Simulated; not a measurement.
## Electronic structure of CH₅BF₂ in real space

```yaml
atoms:
  - { symbol: B, position_ang: [-0.5117, -0.4720, -0.4921] }
  - { symbol: H, position_ang: [-0.2228, 0.1682, -1.6353] }
  - { symbol: F, position_ang: [-0.0676, -1.7459, -0.6033] }
  - { symbol: F, position_ang: [-1.8186, -0.2563, -0.2126] }
  - { symbol: H, position_ang: [0.2642, 0.5071, -0.7438] }
  - { symbol: C, position_ang: [0.4775, 0.3814, 0.6802] }
  - { symbol: H, position_ang: [0.2176, 1.4166, 0.9031] }
  - { symbol: H, position_ang: [0.1038, -0.2480, 1.4924] }
  - { symbol: H, position_ang: [1.5575, 0.2489, 0.6113] }
```

A transition-state structure; geometry: PBE0-D4/def2-TZVP.

Theory: RKS PBE0-D4/def2-TZVPP.

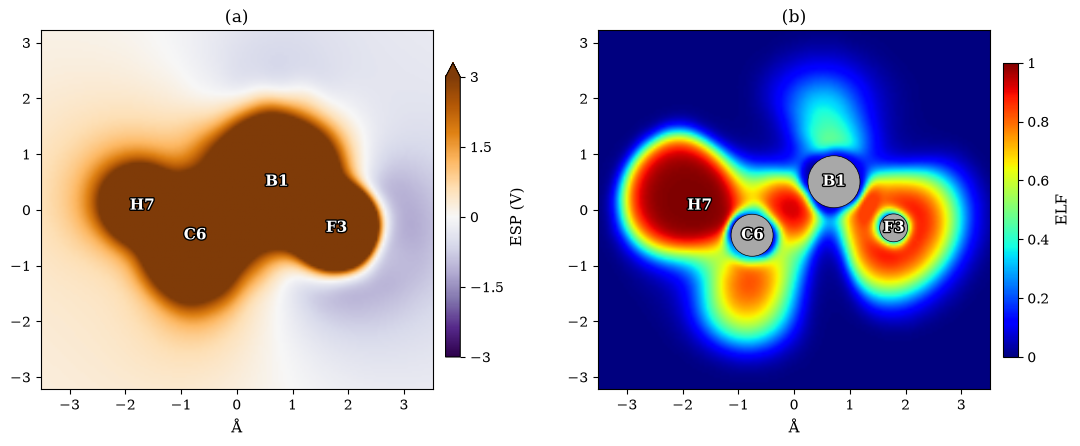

Figure 1. (a) electrostatic potential; (b) electron localisation function on the plane of atoms B1, C6 and H7. Grey discs cover the atomic cores in the ELF map.

Describe what can be read from this map.

Answer. The section cuts through B, F, C and H sites. B–F (1.35 Å): the ELF peaks at about 0.85 between the atoms (a polar covalent bond). C–B (1.76 Å): the ELF peaks at about 0.90 between the atoms: a covalent bond. C–H (1.09 Å): the ELF climbs to about 1 towards the hydrogen, as it does in any bond to H; a covalent bond by its length. The ELF also peaks beside F3, away from the bonds: lone-pair regions. In this plane, outside the dense part of the molecule, the potential is most negative (−1.2 V) near F3.

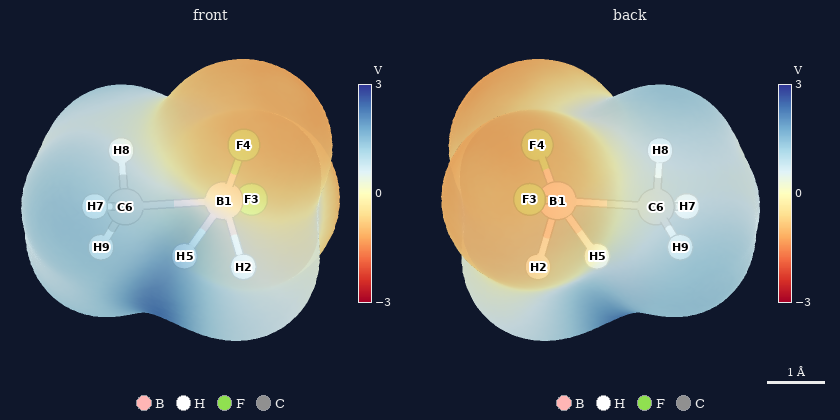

Figure 2. The electrostatic potential painted on the density surface at 0.002 e/bohr³, seen from the front and from behind; red is negative and blue positive.

Where is the surface potential most negative and most positive?

Answer. The most negative region (about −1.1 V, or −25 kcal/mol for a unit charge) lies over F3 and F4, the most positive (about +2.3 V, or +53 kcal/mol for a unit charge) over H5.

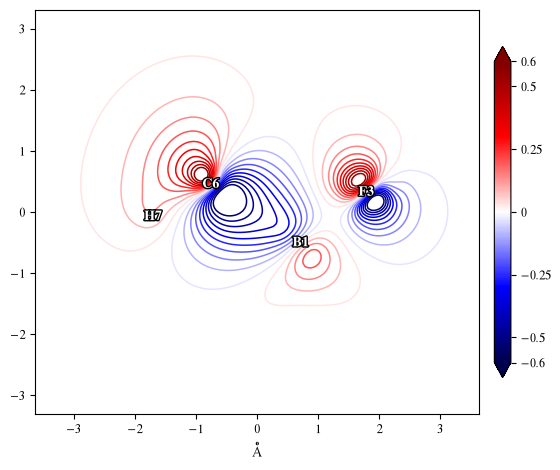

Figure 3. The HOMO on the plane of atoms F3, B1 and C6 (values in Å⁻³ᐟ²; the overall sign is arbitrary).

What is the character of this orbital?

Answer. It lies mainly on C6 (about 25 %), H2 (about 20 %), B1 (about 15 %), F3 (about 10 %), F4 (about 10 %) and H5 (about 5 %). Its energy is −8.47 eV.

The PBE0-D4/def2-TZVPP run behind this (9 atoms in its input) took 2.2 s of wall time on 4 threads of Arm Neoverse N1. The command was `dft run in.yaml --threads 4 --pin off --events-out ev --progress --plain --max-ram 9574MiB`. The host was shared, and the program was a development build.
